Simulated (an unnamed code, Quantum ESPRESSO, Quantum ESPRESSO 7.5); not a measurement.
## Complex bands of CsBr, caesium chloride type, lattice constant set to 4.443 Å

Aim: how fast states decay in the gap of CsBr, caesium chloride type, lattice constant set to 4.443 Å.

Calculated with Quantum ESPRESSO 7.5; plane-wave DFT, LDA, GBRV ultrasoft pseudopotentials (cross-check by the unnamed code with PAW datasets).

The structure was built from a prototype and need not be the compound's stable phase.

**1. The structure**

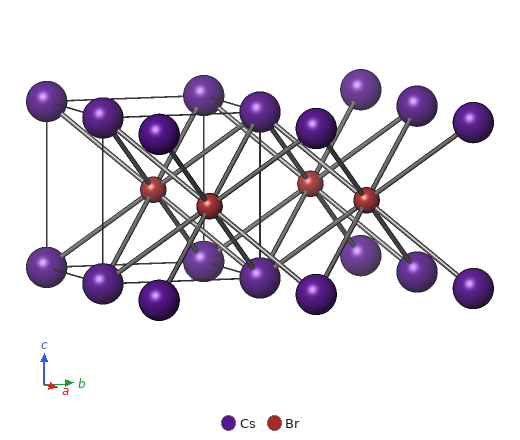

Start, viewed from the side, with the c axis up; caesium purple, bromine red. 2×2×1 cells are drawn. Some periodic images of atoms are drawn too.

As a file:

```cif
data_structure
_symmetry_space_group_name_H-M 'Pm-3m'
_symmetry_Int_Tables_number 221
_cell_length_a 4.4430
_cell_length_b 4.4430
_cell_length_c 4.4430
_cell_angle_alpha 90.000
_cell_angle_beta 90.000
_cell_angle_gamma 90.000
_cell_volume 87.71
loop_
_atom_site_label
_atom_site_type_symbol
_atom_site_symmetry_multiplicity
_atom_site_Wyckoff_symbol
_atom_site_fract_x
_atom_site_fract_y
_atom_site_fract_z
_atom_site_occupancy
Cs1 Cs 1 a 0.00000 0.00000 0.00000 1
Br1 Br 1 b 0.50000 0.50000 0.50000 1
```

**2. SCF with pw.x**

pwcond needs a cell whose third axis lies along the current and stands perpendicular to the other two.

Contents of scf.in:

```
&control
  prefix = 'scf'
  outdir = './out'
  pseudo_dir = './pseudo'
  calculation = 'scf'
  tprnfor = .true.
/
&system
  ibrav = 0
  nat = 2
  ntyp = 2
  ecutwfc = 40
  ecutrho = 200
  occupations = 'fixed'
  nbnd = 12
/
&electrons
  conv_thr = 1e-09
  mixing_beta = 0.6
  electron_maxstep = 120
/
ATOMIC_SPECIES
  Cs  132.9055  cs_lda_v1.uspp.F.UPF
  Br  79.9040  br_lda_v1.4.uspp.F.UPF
CELL_PARAMETERS angstrom
  4.44300000000000 0.00000000000000 0.00000000000000
  0.00000000000000 4.44300000000000 0.00000000000000
  0.00000000000000 0.00000000000000 4.44300000000000
ATOMIC_POSITIONS crystal
  Cs  0.000000000000 0.000000000000 0.000000000000
  Br  0.500000000000 0.500000000000 0.500000000000
K_POINTS automatic
  6 6 6 0 0 0
```

On the command line:

```
$ OMP_NUM_THREADS=1 mpirun -n 2 pw.x -nk 2 -in scf.in > scf.out
```

Log:

```text
Program PWSCF v.7.5 starts
[citation notice left out]

     Parallel version (MPI & OpenMP), running on       2 processor cores
     Number of MPI processes:                 2
     Threads/MPI process:                     1

     MPI processes distributed on     1 nodes
[...]
Current dimensions of program PWSCF are:
     Max number of different atomic species (ntypx) = 10
     Max number of k-points (npk) =  40000
     Max angular momentum in pseudopotentials (lmaxx) =  4
     Message from routine setup:
     using ibrav=0 with symmetry is DISCOURAGED, use correct ibrav instead

     K-points division:     npool     =       2
     Subspace diagonalization in iterative solution of the eigenvalue problem:
     a serial algorithm will be used

     G-vector sticks info
     --------------------
     sticks:   dense  smooth     PW     G-vecs:    dense   smooth      PW
     Sum        1117     885    277                28353    20197    3407

     Using Slab Decomposition

     bravais-lattice index     =            0
     lattice parameter (alat)  =       8.3961  a.u.
     unit-cell volume          =     591.8689 (a.u.)^3
     number of atoms/cell      =            2
     number of atomic types    =            2
     number of electrons       =        16.00
     number of Kohn-Sham states=           12
     kinetic-energy cutoff     =      40.0000  Ry
     charge density cutoff     =     200.0000  Ry
     scf convergence threshold =      1.0E-09
     mixing beta               =       0.6000
     number of iterations used =            8  plain     mixing
     Exchange-correlation=  SLA  PZ   NOGX NOGC
                           (   1   1   0   0   0   0   0)

     celldm(1)=   8.396053  celldm(2)=   0.000000  celldm(3)=   0.000000
     celldm(4)=   0.000000  celldm(5)=   0.000000  celldm(6)=   0.000000

     crystal axes: (cart. coord. in units of alat)
               a(1) = (   1.000000   0.000000   0.000000 )
               a(2) = (   0.000000   1.000000   0.000000 )
               a(3) = (   0.000000   0.000000   1.000000 )

     reciprocal axes: (cart. coord. in units 2 pi/alat)
               b(1) = (  1.000000  0.000000  0.000000 )
               b(2) = (  0.000000  1.000000  0.000000 )
               b(3) = (  0.000000  0.000000  1.000000 )

     PseudoPot. # 1 for Cs read from file:
     ./pseudo/cs_lda_v1.uspp.F.UPF
     Pseudo is Ultrasoft + core correction, Zval =  9.0
     Generated by new atomic code, or converted to UPF format
     Using radial grid of  905 points,  6 beta functions with:
                l(1) =   0
                l(2) =   0
                l(3) =   1
                l(4) =   1
                l(5) =   2
                l(6) =   2
     Q(r) pseudized with  6 coefficients,  rinner =    1.500   1.500   1.500
                                                       1.500   1.500

     PseudoPot. # 2 for Br read from file:
     ./pseudo/br_lda_v1.4.uspp.F.UPF
     Pseudo is Ultrasoft + core correction, Zval =  7.0
     Generated by new atomic code, or converted to UPF format
     Using radial grid of  879 points,  6 beta functions with:
                l(1) =   0
                l(2) =   0
                l(3) =   1
                l(4) =   1
                l(5) =   2
                l(6) =   2
     Q(r) pseudized with  8 coefficients,  rinner =    1.100   1.100   1.100
                                                       1.100   1.100

     atomic species   valence    mass     pseudopotential
     Cs                9.00   132.90550     Cs( 1.00)
     Br                7.00    79.90400     Br( 1.00)

     48 Sym. Ops., with inversion, found

   Cartesian axes

     site n.     atom                  positions (alat units)
         1        Cs     tau(   1) = (   0.0000000   0.0000000   0.0000000  )
         2        Br     tau(   2) = (   0.5000000   0.5000000   0.5000000  )

     number of k points=    20
                       cart. coord. in units 2pi/alat
        k(    1) = (   0.0000000   0.0000000   0.0000000), wk =   0.0092593
        k(    2) = (   0.0000000   0.0000000   0.1666667), wk =   0.0555556
        k(    3) = (   0.0000000   0.0000000   0.3333333), wk =   0.0555556
        k(    4) = (   0.0000000   0.0000000  -0.5000000), wk =   0.0277778
        k(    5) = (   0.0000000   0.1666667   0.1666667), wk =   0.1111111
        k(    6) = (   0.0000000   0.1666667   0.3333333), wk =   0.2222222
        k(    7) = (   0.0000000   0.1666667  -0.5000000), wk =   0.1111111
        k(    8) = (   0.0000000   0.3333333   0.3333333), wk =   0.1111111
        k(    9) = (   0.0000000   0.3333333  -0.5000000), wk =   0.1111111
        k(   10) = (   0.0000000  -0.5000000  -0.5000000), wk =   0.0277778
[...]
k(   20) = (  -0.5000000  -0.5000000  -0.5000000), wk =   0.0092593

     Dense  grid:    28353 G-vectors     FFT dimensions: (  40,  40,  40)

     Smooth grid:    20197 G-vectors     FFT dimensions: (  36,  36,  36)

     Estimated max dynamical RAM per process >      66.41 MB

     Estimated total dynamical RAM >     125.90 MB

     Check: negative core charge=   -0.000001

     Initial potential from superposition of free atoms

     starting charge      15.9681, renormalised to      16.0000
     Starting wfcs are   17 randomized atomic wfcs

     total cpu time spent up to now is        1.4 secs

     per-process dynamical memory:    28.3 Mb

     Self-consistent Calculation

     iteration #  1     ecut=    40.00 Ry     beta= 0.60
     Davidson diagonalization with overlap
     ethr =  1.00E-02,  avg # of iterations =  3.2

     Threshold (ethr) on eigenvalues was too large:
     Diagonalizing with lowered threshold

     Davidson diagonalization with overlap
     ethr =  3.41E-04,  avg # of iterations =  2.6

     total cpu time spent up to now is        2.2 secs

     total energy              =    -109.82969111 Ry
     estimated scf accuracy    <       0.05270337 Ry

     iteration #  2     ecut=    40.00 Ry     beta= 0.60
[...]
total energy              =    -109.84446458 Ry
     estimated scf accuracy    <       0.00834668 Ry

     iteration #  3     ecut=    40.00 Ry     beta= 0.60
[...]
total energy              =    -109.84594651 Ry
     estimated scf accuracy    <       0.00038600 Ry

     iteration #  4     ecut=    40.00 Ry     beta= 0.60
[...]
total energy              =    -109.84596859 Ry
     estimated scf accuracy    <       0.00000447 Ry

     iteration #  5     ecut=    40.00 Ry     beta= 0.60
[...]
total energy              =    -109.84597150 Ry
     estimated scf accuracy    <       0.00000025 Ry

     iteration #  6     ecut=    40.00 Ry     beta= 0.60
[...]
total energy              =    -109.84597165 Ry
     estimated scf accuracy    <       0.00000005 Ry

     iteration #  7     ecut=    40.00 Ry     beta= 0.60
[...]
End of self-consistent calculation

          k = 0.0000 0.0000 0.0000 (  2517 PWs)   bands (ev):

   -17.9791 -10.3481  -4.5405  -4.5405  -4.5405   1.9434   1.9434   1.9434
     5.7134   6.7433   6.7433  10.6884

          k = 0.0000 0.0000 0.1667 (  2529 PWs)   bands (ev):

   -17.9706 -10.3474  -4.6301  -4.5222  -4.5222   1.5794   1.9100   1.9100
     6.3158   6.9034   7.2608  10.5117

          k = 0.0000 0.0000 0.3333 (  2517 PWs)   bands (ev):

   -17.9535 -10.3466  -4.7966  -4.4849  -4.4849   1.0167   1.8406   1.8406
     7.3252   7.5827   8.3837  10.3366

          k = 0.0000 0.0000-0.5000 (  2560 PWs)   bands (ev):

   -17.9449 -10.3466  -4.8741  -4.4660  -4.4660   0.7828   1.8047   1.8047
     7.6464   8.5064   8.8361  10.3294

          k = 0.0000 0.1667 0.1667 (  2544 PWs)   bands (ev):

   -17.9624 -10.3419  -4.6598  -4.5884  -4.5053   1.4713   1.7690   1.8952
     6.7215   7.2053   7.5940  10.1825

          k = 0.0000 0.1667 0.3333 (  2536 PWs)   bands (ev):

   -17.9457 -10.3316  -4.8200  -4.6075  -4.4711   1.1146   1.7040   1.8628
     7.4291   7.6904   8.5865   9.9346

[...]
highest occupied, lowest unoccupied level (ev):     1.9738    5.7134

!    total energy              =    -109.84597167 Ry
     estimated scf accuracy    <          1.9E-10 Ry

     The total energy is the sum of the following terms:
     one-electron contribution =      -7.69446008 Ry
     hartree contribution      =       9.82412366 Ry
     xc contribution           =     -56.00974328 Ry
     ewald contribution        =     -55.96589197 Ry

     convergence has been achieved in   7 iterations

     Forces acting on atoms (cartesian axes, Ry/au):

     atom    1 type  1   force =     0.00000000    0.00000000    0.00000000
     atom    2 type  2   force =     0.00000000    0.00000000    0.00000000

     Total force =     0.000000     Total SCF correction =     0.000000

[...]
=------------------------------------------------------------------------------=
   JOB DONE.
=------------------------------------------------------------------------------=
```

Wall time 5.9 s (2 MPI ranks of Intel Xeon Platinum 8375C at 2.90GHz (Ice Lake), shared host); peak memory 0.15 GiB; 11 s of CPU time.

This step gave:

| Quantity | Value |
| --- | --- |
| free energy | -1494.5306 eV |
| valence top, on the run's zero | 1.974 eV |
| conduction bottom, on the run's zero | 5.713 eV |
| gap by band count | 3.740 eV |

The program's own clock; routines nest. Time by routine:

| routine | wall time (s) | calls |
| --- | --- | --- |
| PWSCF | 5.18 | 1 |
| electrons | 3.61 | 1 |
| c_bands | 1.92 | 8 |
| cegterg | 1.49 | 80 |
| h_psi | 1.43 | 326 |
| fftw | 1.3 | 6214 |
| vloc_psi | 1.27 | 326 |
| init_run | 1.2 | 1 |
| sum_band | 1.03 | 8 |
| newd | 0.68 | 8 |
| hinit0 | 0.52 | 1 |
| wfcinit | 0.31 | 1 |
| fft | 0.28 | 51 |
| potinit | 0.27 | 1 |

The run needed 7 iterations to bring the estimated error under 1e-09 Ry.

(Continued in part 2 of 3.)

[Logs are printed without paths, hosts, clocks, repeated set-up lines and the standing remarks that a program may print on its own settings, such as how far it seeks lower states.]

[Hosts, paths, dates, database ids (printed as entryN), source tags and the programs' standing remarks are cut or masked in the printed files.]

[Maps of the electrostatic potential energy from the unnamed code leave out the sawtooth potential of an applied field or a dipole correction, so their vacuum need not be flat; planar profiles and work functions include it.]
